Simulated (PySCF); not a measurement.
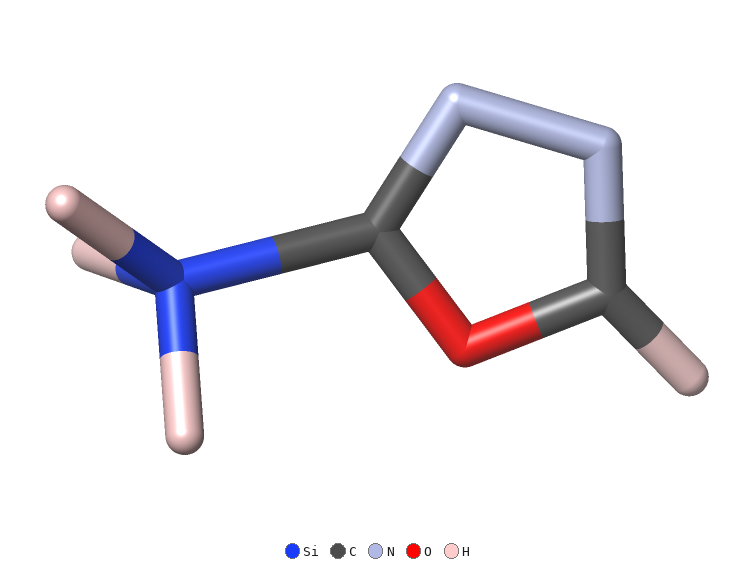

Geometry: a distorted geometry made from a computed GFN2-xTB structure, not a minimum. Properties computed with CAM-B3LYP/def2-SVPD, gas phase (PySCF 2.14.0). Excitations: vertical, linear response.

Predict the main results.

The species is C2H4N2OSi (`[SiH3]c1nnco1`).
- dipole moment: 3.35 D
- HOMO energy (Kohn–Sham orbital): −9.47 eV
- LUMO energy (Kohn–Sham orbital): −0.27 eV
- HOMO–LUMO gap: 9.20 eV
- mean static polarisability: 65.4 bohr³
- lowest vertical singlet excitation: 5.28 eV
- its oscillator strength: 0.001
- brightest of the 5 lowest singlets: 6.20 eV
- its oscillator strength: 0.19

Timing: the TDDFT CAM-B3LYP/def2-SVPD run behind this (10 atoms in its input) took 45 s (wall time) on one thread (processor not recorded).
